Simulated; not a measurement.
Run report: NiGe, single-point calculation

System: NiGe (4 atoms in the cell).
Method: DFT r2SCAN, scalar-relativistic, plane waves, PAW, spin-polarised.

The structure was built on a prototype by a generator; it need not be a known phase. It belongs to a series of runs on one base structure; here: antiferromagnetic, doubled cell, propagation vector (0, 0, 1/2).

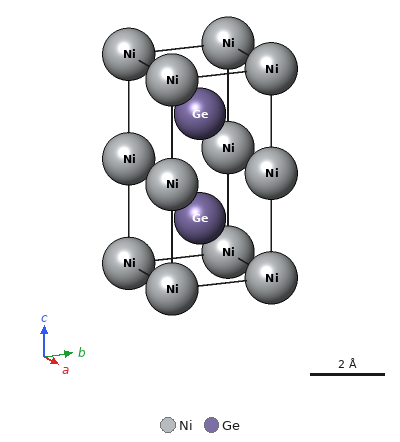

The structure (spheres-only view of the cell of the calculation, seen slightly off an axis). An atom can appear more than once, as a periodic image.

## Input
```yaml
crystal:
  lattice:
    - [2.9370030949, 0.0, 0.0]
    - [0.0, 2.9370030949, 0.0]
    - [0.0, 0.0, 5.8653522531]
  atoms:
    - { symbol: Ni, position: [1.0, 0.0, 0.0], spin: 1.0 }
    - { symbol: Ge, position: [0.5, 0.5, 0.25] }
    - { symbol: Ni, position: [1.0, 0.0, 0.5], spin: -1.0 }
    - { symbol: Ge, position: [0.5, 0.5, 0.75] }
basis:
  ecutwfc: 500
kpoints:
  mp_grid: { grid: [16, 16, 6] }
hamiltonian:
  xc: r2scan
scf:
  occupations: { method: gaussian, width: 0.1 }
  lower_state_search: "off"
output:
  forces: true
  stress: true
  eigenvalues: true
  populations: true
magnetization:
  spin_polarized: true
```

Launch command:
```bash
dft run input.yaml --threads 1 --pin off --max-ram 2560MiB --backend cpu --events-out ev --progress --plain --runs-dir out
```

## The program's output
```
Engine: dft, x86_64-unknown-linux-gnu
Pseudopotentials: kind: paw
Pseudopotential: Ni, paw, valence charge 18, recommended cutoff 500 eV (meta_gga), Ni.paw
Pseudopotential: Ge, paw, valence charge 14, recommended cutoff 500 eV (meta_gga), Ge.paw
Functional definition: r2SCAN
  parameter k0 = 0.174
  parameter k1 = 0.065
  parameter a1 = 4.9479
  exchange = r2scan_x(k0 = k0, k1 = k1, a1 = a1)
  correlation = r2scan_c
Crystal: 4 atoms, lattice volume = 50.594 Å³
Basis set: ecut = 500 eV, 1261 PW (Γ), exchange–correlation on 96×96×180 points (64 copies of the dense FFT grid, shifted against one another)
Bands: 40, of which v1, the nominal top of the filled ones, is band 32 counted from 1 (31 counted from 0)
Symmetry: 16 space group operations
Space group: P4/mmm (ITA 123), of the structure as read, at distance tolerance 3.7e-5 Å
Magnetic group: BNS 123.348 (UNI 1008), of the structure as read, at distance tolerance 3.7e-5 Å
k-points: 180 of 1536
Non-local potential: Ni, projectors of the file, l = 0: 3, l = 1: 2, l = 2: 3, l = 3: 1
Non-local potential: Ge, projectors of the file, l = 0: 2, l = 1: 2, l = 2: 3, l = 3: 1
PAW form: soft (Blöchl's): semilocal exchange-correlation on the pseudo side does not see the compensation charge
PAW frozen core: Ni, regenerated for the run's functional (the file was generated under x = pbe(κ = 0.804, μ = 0.2195149727645171), c = pbe(β = 0.06672455060314922))
PAW frozen core: Ge, regenerated for the run's functional (the file was generated under x = pbe(κ = 0.804, μ = 0.2195149727645171), c = pbe(β = 0.06672455060314922))
PAW one-centre angular grid: Ni, 590 points (default); XC on 160 Gauss nodes
PAW one-centre angular grid: Ge, 590 points (default); XC on 160 Gauss nodes
Initial density: superposition of atomic densities (chi_scale 0.1, normalization cell)
Starting moments: Σ|m| = 2 μB on 2 of 4 sites
Starting magnetic order: antiferromagnet; a translation exchanges its spin sublattices: spin-degenerate at every k-point
Initial wavefunctions: pseudopotential atomic-orbital guess
Functional: x = r2scan, c = r2scan; τ floored in thin density (d = 2e-4 eV/Å³)
the translation (0, 0, 0.5) carries every atom to within crystal.symmetry.tolerance of an atom of its element with the starting moment reversed, but both spin channels are solved: the dense FFT box has an odd point count along it
SCF iter   1: F=-20286.306966 eV  HF=-20297.533895 eV  |F-HF|=1.12e1  |Δ(HF+E_count)|=         —  Δρ=1.14e-1 (↑1.14e-1 ↓1.14e-1)  dr2=1.38e1  dr2_τ=5.61e-2  dr2_m=2.01e0  M=-0.000 μB ∫|m|=0.515 μB  β_m=0.30  ethr=3.10e-3  ⟨swp⟩=4.8  Hψ=47964  notcnv=0  defer=193
preconditioner: auto → Kerker (q_TF=auto, 2.837 Å⁻¹)  [metal: Δε(μ)=0.010 eV  Ē_g=18.352 eV  σ=0.100 eV  W_gap=0.06  n_scr=16 (ndim 8)  ℏωp=36.2 eV  f_vac=0.000  D(μ)=1.42/eV (n_scr^D=8)]
spin=Collinear: Kerker preconditioning applied to the charge; magnetization (m = ρ↑ − ρ↓) channel mixes plain (no charge-response kernel on spin).
SCF iter   2: F=-20295.939454 eV  HF=-20296.340960 eV  |F-HF|=4.02e-1  |Δ(HF+E_count)|=    1.19e0  Δρ=4.43e-2 (↑4.43e-2 ↓4.43e-2)  dr2=5.15e-1  dr2_τ=1.27e-2  dr2_m=7.94e-1  M=0.000 μB ∫|m|=0.617 μB  β_m=0.30  ethr=3.10e-3  ⟨swp⟩=3.0  Hψ=33242  notcnv=0  defer=966  κ⁻¹=1.0e0(r=1)
SCF iter   3: F=-20295.777359 eV  HF=-20296.264999 eV  |F-HF|=4.88e-1  |Δ(HF+E_count)|=   7.60e-2  Δρ=3.89e-2 (↑3.89e-2 ↓3.89e-2)  dr2=8.02e-1  dr2_τ=3.03e-3  dr2_m=5.60e-1  M=-0.000 μB ∫|m|=0.510 μB  β_m=0.30  ethr=8.05e-4  ⟨swp⟩=2.4  Hψ=23675  notcnv=0  defer=962  κ⁻¹=2.3e-3(r=2)
SCF iter   4: F=-20295.823333 eV  HF=-20296.137805 eV  |F-HF|=3.14e-1  |Δ(HF+E_count)|=   1.27e-1  Δρ=3.36e-2 (↑3.36e-2 ↓3.35e-2)  dr2=6.89e-1  dr2_τ=3.06e-3  dr2_m=2.75e-1  M=0.000 μB ∫|m|=0.520 μB  β_m=0.30  ethr=8.05e-4  ⟨swp⟩=2.5  Hψ=22336  notcnv=0  defer=962  κ⁻¹=4.7e-5(r=3)
SCF iter   5: F=-20296.129831 eV  HF=-20296.161241 eV  |F-HF|=3.14e-2  |Δ(HF+E_count)|=   2.34e-2  Δρ=2.44e-2 (↑2.44e-2 ↓2.44e-2)  dr2=1.93e-1  dr2_τ=1.89e-3  dr2_m=2.07e-1  M=0.000 μB ∫|m|=0.443 μB  β_m=0.30  ethr=8.05e-4  ⟨swp⟩=2.0  Hψ=20462  notcnv=0  defer=956  κ⁻¹=3.4e-6(r=4)
SCF iter   6: F=-20296.117301 eV  HF=-20296.206703 eV  |F-HF|=8.94e-2  |Δ(HF+E_count)|=   4.55e-2  Δρ=1.99e-2 (↑1.99e-2 ↓1.96e-2)  dr2=1.30e-1  dr2_τ=9.16e-4  dr2_m=1.44e-1  M=0.000 μB ∫|m|=0.390 μB  β_m=0.30  ethr=3.02e-4  ⟨swp⟩=2.0  Hψ=16708  notcnv=0  defer=956
Mixer restart at iter 6: flushing history
spin-set hold released at iteration 6 (site moments contracting): the magnetisation degrees of freedom join the quasi-Newton model from the next iteration; the mixer history was flushed
SCF iter   7: F=-20296.215851 eV  HF=-20296.204640 eV  |F-HF|=1.12e-2  |Δ(HF+E_count)|=   2.06e-3  Δρ=1.57e-2 (↑1.54e-2 ↓1.57e-2)  dr2=2.42e-3  dr2_τ=6.39e-4  dr2_m=1.10e-1  M=-0.000 μB ∫|m|=0.330 μB  β_m=0.30  ethr=2.03e-4  ⟨swp⟩=2.0  Hψ=19898  notcnv=0  defer=956  κ⁻¹=1.0e0(r=1)
SCF iter   8: F=-20296.221851 eV  HF=-20296.213137 eV  |F-HF|=8.71e-3  |Δ(HF+E_count)|=   8.50e-3  Δρ=1.31e-2 (↑1.31e-2 ↓1.28e-2)  dr2=3.83e-3  dr2_τ=3.22e-4  dr2_m=7.65e-2  M=0.000 μB ∫|m|=0.288 μB  β_m=0.30  ethr=3.78e-6  ⟨swp⟩=2.0  Hψ=30856  notcnv=0  defer=952  κ⁻¹=2.9e-2(r=2)
SCF iter   9: F=-20296.228060 eV  HF=-20296.237184 eV  |F-HF|=9.12e-3  |Δ(HF+E_count)|=   2.40e-2  Δρ=3.27e-3 (↑2.75e-3 ↓3.27e-3)  dr2=1.38e-2  dr2_τ=9.17e-6  dr2_m=5.77e-4  M=0.000 μB ∫|m|=0.067 μB  β_m=0.30  ethr=3.78e-6  ⟨swp⟩=2.8  Hψ=30131  notcnv=0  defer=952  κ⁻¹=2.3e-3(r=3)
SCF iter  10: F=-20296.231469 eV  HF=-20296.236455 eV  |F-HF|=4.99e-3  |Δ(HF+E_count)|=   7.28e-4  Δρ=2.25e-3 (↑2.25e-3 ↓2.10e-3)  dr2=7.56e-3  dr2_τ=6.56e-6  dr2_m=2.95e-4  M=0.000 μB ∫|m|=0.054 μB  β_m=0.30  ethr=3.78e-6  ⟨swp⟩=1.4  Hψ=17638  notcnv=0  defer=948  κ⁻¹=7.4e-4(r=4)
SCF iter  11: F=-20296.234348 eV  HF=-20296.235658 eV  |F-HF|=1.31e-3  |Δ(HF+E_count)|=   7.97e-4  Δρ=1.22e-3 (↑1.18e-3 ↓1.22e-3)  dr2=2.15e-3  dr2_τ=3.42e-6  dr2_m=1.91e-4  M=0.000 μB ∫|m|=0.043 μB  β_m=0.30  ethr=3.78e-6  ⟨swp⟩=1.3  Hψ=15099  notcnv=0  defer=948  κ⁻¹=1.8e-4(r=5)
SCF iter  12: F=-20296.235051 eV  HF=-20296.235747 eV  |F-HF|=6.96e-4  |Δ(HF+E_count)|=   8.82e-5  Δρ=1.37e-3 (↑1.37e-3 ↓1.37e-3)  dr2=2.36e-3  dr2_τ=1.97e-6  dr2_m=5.01e-6  M=0.000 μB ∫|m|=0.004 μB  β_m=0.30  ethr=3.36e-6  ⟨swp⟩=2.0  Hψ=19952  notcnv=0  defer=948  κ⁻¹=7.2e-6(r=6)
SCF iter  13: F=-20296.235725 eV  HF=-20296.235947 eV  |F-HF|=2.22e-4  |Δ(HF+E_count)|=   2.00e-4  Δρ=6.44e-4 (↑6.44e-4 ↓6.40e-4)  dr2=5.37e-4  dr2_τ=4.12e-7  dr2_m=3.00e-6  M=0.000 μB ∫|m|=0.005 μB  β_m=0.30  ethr=3.36e-6  ⟨swp⟩=1.0  Hψ=15169  notcnv=0  defer=948  κ⁻¹=2.6e-6(r=7)
SCF iter  14: F=-20296.235891 eV  HF=-20296.235947 eV  |F-HF|=5.59e-5  |Δ(HF+E_count)|=   4.15e-7  Δρ=2.68e-4 (↑2.68e-4 ↓2.66e-4)  dr2=1.00e-4  dr2_τ=8.82e-8  dr2_m=1.45e-6  M=0.000 μB ∫|m|=0.005 μB  β_m=0.30  ethr=8.40e-7  ⟨swp⟩=1.0  Hψ=14891  notcnv=0  defer=948  κ⁻¹=4.8e-7(r=8)
SCF iter  15: F=-20296.235924 eV  HF=-20296.235933 eV  |F-HF|=9.80e-6  |Δ(HF+E_count)|=   1.33e-5  Δρ=1.24e-4 (↑1.24e-4 ↓1.24e-4)  dr2=2.04e-5  dr2_τ=1.13e-8  dr2_m=3.55e-8  M=0.000 μB ∫|m|=0.001 μB  β_m=0.30  ethr=1.57e-7  ⟨swp⟩=2.0  Hψ=19531  notcnv=0  defer=948  κ⁻¹=1.3e-7(r=8)
SCF iter  16: F=-20296.235934 eV  HF=-20296.235934 eV  |F-HF|=2.33e-7  |Δ(HF+E_count)|=   3.08e-7  Δρ=1.55e-5 (↑1.53e-5 ↓1.55e-5)  dr2=1.41e-7  dr2_τ=8.26e-10  dr2_m=3.72e-8  M=0.000 μB ∫|m|=0.001 μB  β_m=0.34  ethr=3.19e-8  ⟨swp⟩=1.1  Hψ=13633  notcnv=0  defer=948  κ⁻¹=1.1e-7(r=8)
SCF iter  17: F=-20296.235934 eV  HF=-20296.235934 eV  |F-HF|=1.89e-7  |Δ(HF+E_count)|=   3.88e-7  Δρ=1.63e-5 (↑1.60e-5 ↓1.63e-5)  dr2=3.49e-7  dr2_τ=2.71e-10  dr2_m=6.12e-9  M=0.000 μB ∫|m|=0.000 μB  β_m=0.59  ethr=1.56e-10  ⟨swp⟩=10.2  Hψ=68791  notcnv=0  κ⁻¹=2.0e-7(r=8)
iter 18 did not close the SCF: its close was put off for a magnetic moment that had not settled (scf_convergence_deferred on its scf_iter line)
SCF iter  18: F=-20296.235934 eV  HF=-20296.235934 eV  |F-HF|=2.03e-9  |Δ(HF+E_count)|=   2.91e-8  Δρ=5.56e-6 (↑5.56e-6 ↓5.37e-6)  dr2=3.66e-8  dr2_τ=4.23e-11  dr2_m=8.84e-10  M=0.000 μB ∫|m|=0.000 μB  β_m=1.06  ethr=1.56e-10  ⟨swp⟩=3.0  Hψ=46776  notcnv=0  κ⁻¹=9.7e-8(r=8)
SCF iter  19: F=-20296.235934 eV  HF=-20296.235934 eV  |F-HF|=7.93e-10  |Δ(HF+E_count)|=   1.34e-8  Δρ=1.31e-6 (↑1.31e-6 ↓1.27e-6)  dr2=2.35e-9  dr2_τ=1.42e-12  dr2_m=8.50e-12  M=0.000 μB ∫|m|=0.000 μB  ethr=5.73e-11  ⟨swp⟩=2.7  Hψ=43888  notcnv=0
WARN: the starting moments were not kept: the SCF closed with an absolute magnetisation of 8.2e-6 μB, where they sum to 2 μB in size (2 sites). That is at most 0.1 of that sum. Measured as dr2_m measures the in/out step, that magnetisation stands 2.0e-11 eV from none, at or under the dr2_threshold of 1.0e-7 eV: it is no larger than a step whose dr2_m would equal this threshold. The system may hold no moment; this SCF shows only that its start led to no more than that. To try another start: raise the starting moments (crystal.atoms[].spin, magnetization.per_species, magnetization.initial_magnetization, or on a non-collinear deck that types none of these the spinor_matrix: blocks that start its atoms; where the total moment is fixed, keep their sum and leave initial_magnetization as it is; typed ones take the place of any that the run laid by itself, positive ones on a crystal's lanthanoids without a Hubbard term where scf.initial_density.shell_occupations: [] is typed) or, if the notice of its spin-set hold's release reads "site moments contracting" or "site moments show no strong build", lengthen the hold (scf.mixing.spin_hold: { on: { confirm: 4 } }). Each may lead to a state that holds a moment. A second SCF, from the converged charge density, with the starting moments and any scf.initial_density.shell_occupations laid on it anew, would have followed, and was not run: the deck does not ask for one (magnetization.retry_lost_moments is false, the default). To let it run, set magnetization.retry_lost_moments: true and run the deck again, where that key's refused combinations let it; where memory then withholds it, that run's warning says so.
SCF 1 converged in 19 iterations: F = -20296.235934 eV  dr2 = 2.35e-9
  greatest PAW one-centre occupation: 1.002 electrons in one spin orbital (limit 2), on the Ni atom at site 2 (counted from 0), in its partial waves of l = 1
```

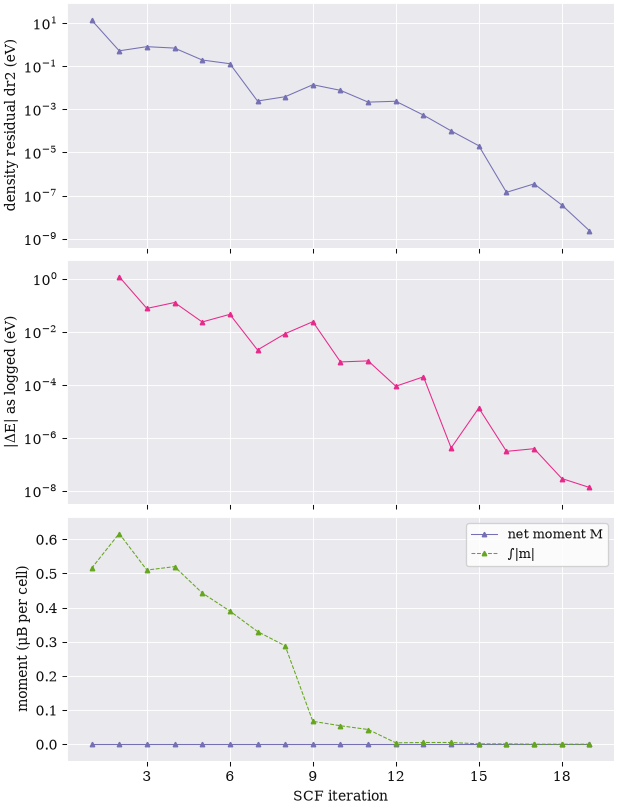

Convergence of the self-consistent field: density residual dr2, size of the energy change and magnetic moment against the SCF iteration. The residual falls unevenly and jumps up by a factor of two or more 2 times on the way down. The net moment stays at 0.0 μB per cell, and ∫|m| falls to zero.

```
this state was not tested for a lower state beside it, because the mixer in use, unlike msr1, does not test its closes by its own steps (another_mixer; see scf.mixing.algorithm and scf.lower_state_search)
SCF converged after 19 iterations
Magnetization: 0.0000 μB (32.0000 up, 32.0000 down)
Absolute magnetization: 0.0000 μB (∫|ρ↑−ρ↓|, with the PAW one-centre terms)
Spin contamination: 0.0000 ħ² per cell (⟨S²⟩ above its minimum at these occupations)
Per-site moments (μB) at R_I (Å): [(8.763305169752357e-7, 1.048686711896107), (2.871580170246811e-8, 1.048686711896107), (1.2672501383685937e-6, 1.048686711896107), (2.8715801609132137e-8, 1.048686711896107)]
Free energy (F): -20296.235934 eV
Harris-Foulkes:  -20296.235934 eV  (|F-HF|=7.93e-10)
Internal energy: -20296.226366 eV  (E = F + TS)
E sigma→0 (E₀):  -20296.231150 eV
Entropy (-TS):   -0.009568 eV (-2.392 meV/atom)
Fermi energy:    16.960473 eV
--- Per-component energies (eV) ---
  E_band       = -762.748877
  E_kinetic    = 795.555808
  E_local      = -11125.733943  (includes V_loc(G=0)·N_el)
  E_nonlocal   = 2135.639358
  E_hartree    = 4787.985221
  E_xc         = -296.679035
  E_vxc        = -371.745313  (∫ρ·V_xc dr)
  E_paw        = -7370.467052  (= ΣΔE_a)
  E_vpaw       = -1797.743459  (= ΣTr[D̂ρ^β])
  E_aug_tail   = 0.000480  (compensation charges beyond the density's cutoff)
  E_vtau       = 25.302693  (kinetic-family band-sum trace: ∫τ·v_τ [+ j·A + Jᵃ·Aᵃ] dr)
  E_ewald      = -9219.755534
  E_core_change = -2.771669  (= ΣΔE_core)
  E_smearing   = -0.009568  (= −TS)
  E_closure    = -0.000000  (closes the sum)
  Σ components = -20296.235934   (vs F -20296.235934, Δ=0.00e0)
--- Forces (eV/Å), atoms counted from 1 ---
  atom   1  Ni     0.00000000    -0.00000000     0.00000000
  atom   2  Ge     0.00000000     0.00000000     0.00000009
  atom   3  Ni     0.00000000    -0.00000000     0.00000000
  atom   4  Ge     0.00000000     0.00000000    -0.00000009
  max |Σ_I F_I| component: 1.89e-28 eV/Å
--- Stress (GPa, compression-positive) ---
       -0.003410       0.000000       0.000000
        0.000000      -0.003410       0.000000
        0.000000       0.000000       0.002036
  P = ⅓ Tr σ = -0.0016 GPa (-0.016 kbar)
--- Band table (eV; the first three rows and the last of 360) ---
  k-point 0 ↑: bands = ["-90.1381", "-90.1369", "-49.0981", "-49.0826", "-49.0826", "-49.0810", "-49.0810", "-49.0785", "-8.8871", "-8.8856", "-8.8754", "-8.8021", "-8.8021", "-8.7721", "-8.7650", "-8.7650", "-8.7648", "-8.7595", "2.4225", "5.9119", "8.4609", "13.5582", "13.5620", "13.9042", "14.2099", "14.2099", "15.1838", "15.1891", "15.1891", "15.2273", "15.8237", "19.6100", "19.6100", "19.6605", "24.2157", "24.2157", "25.7160", "25.8130", "25.8373", "26.4964"]
  k-point 1 ↑: bands = ["-90.1380", "-90.1370", "-49.0968", "-49.0825", "-49.0825", "-49.0811", "-49.0811", "-49.0798", "-8.8849", "-8.8794", "-8.8760", "-8.7996", "-8.7996", "-8.7798", "-8.7676", "-8.7676", "-8.7645", "-8.7598", "2.5488", "5.3275", "9.2386", "13.4974", "13.5803", "13.8799", "14.2599", "14.2599", "15.0984", "15.0984", "15.1866", "15.2243", "15.8086", "18.7031", "19.8321", "19.8321", "23.5861", "23.5861", "25.7969", "25.8433", "26.4251", "27.1170"]
  k-point 2 ↑: bands = ["-90.1378", "-90.1372", "-49.0932", "-49.0834", "-49.0822", "-49.0822", "-49.0814", "-49.0814", "-8.8831", "-8.8779", "-8.8583", "-8.8007", "-8.7929", "-8.7929", "-8.7744", "-8.7744", "-8.7635", "-8.7608", "2.9254", "4.3758", "10.7208", "13.1634", "13.6415", "13.8144", "14.4040", "14.4040", "14.8783", "14.8783", "15.1945", "15.2163", "15.8265", "17.1141", "20.4456", "20.4456", "22.4483", "22.4483", "25.9333", "25.9838", "26.2588", "26.7996"]
  k-point 179 ↓: bands = ["-90.1353", "-90.1353", "-49.0990", "-49.0990", "-49.0990", "-49.0990", "-49.0849", "-49.0849", "-8.8552", "-8.8552", "-8.8256", "-8.8256", "-8.8256", "-8.8256", "-8.7610", "-8.7610", "-8.6984", "-8.6984", "9.2154", "9.2154", "11.6836", "11.6836", "11.6836", "11.6836", "14.4243", "14.4243", "15.6081", "15.6081", "15.9042", "15.9042", "15.9042", "15.9042", "15.9065", "15.9065", "18.5255", "18.5255", "20.9273", "20.9273", "24.6610", "24.6610"]
--- Löwdin populations: 4 sites ---
  site symbol       q [e]    m [muB]
     0     Ni     17.4752     0.0000
     1     Ge     14.3427     0.0000
     2     Ni     17.4752     0.0000
     3     Ge     14.3427     0.0000
  spilling = 0.005688 (of n_electrons = 64.000000)
```

## File populations.tsv
```
# site	symbol	l	j	q_up	q_dn
# orbitals = lowdin
# n_electrons = 64.000000
# spilling = 0.005688
0	Ni	0_3S	-	0.995259	0.995259
0	Ni	0_4S	-	0.249734	0.249734
0	Ni	1_3P	-	2.997692	2.997692
0	Ni	2_3D	-	4.494939	4.494938
1	Ge	0_4S	-	0.751655	0.751655
1	Ge	1_4P	-	1.420833	1.420833
1	Ge	2_3D	-	4.998886	4.998886
2	Ni	0_3S	-	0.995259	0.995259
2	Ni	0_4S	-	0.249734	0.249734
2	Ni	1_3P	-	2.997692	2.997692
2	Ni	2_3D	-	4.494939	4.494938
3	Ge	0_4S	-	0.751655	0.751655
3	Ge	1_4P	-	1.420833	1.420833
3	Ge	2_3D	-	4.998886	4.998886
```

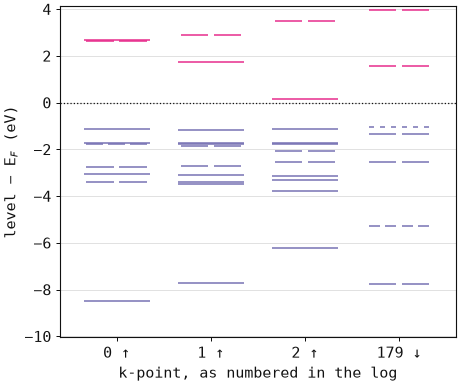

Kohn–Sham levels near the Fermi level (dotted) at the few k-points that the log prints; levels within 0.02 eV of each other stand side by side. The system is metallic on the full mesh.

## Key numbers

```csv
quantity,value
outcome,converged
space group (tolerance 0.01 Å),Pm-3m (221)
electrons treated,64
free energy,−20296.2359 eV
Fermi energy,16.960 eV
gap on the k-point mesh,none (metallic)
net moment of the cell,0.00 μB
integrated absolute moment,0.00 μB
pressure,0.00 GPa
largest force (length of the vector),under 0.001 eV/Å
hardware,"1 thread of Intel Xeon @ 2.50GHz (Skylake/Cascade Lake), 189 GiB of memory available, shared host"
wall time,4.8 min
peak memory,0.97 GiB
```

## Remarks

The electronic state found may not be the lowest one. The program warns: some starting moments were not kept; the state was not tested for a lower one.
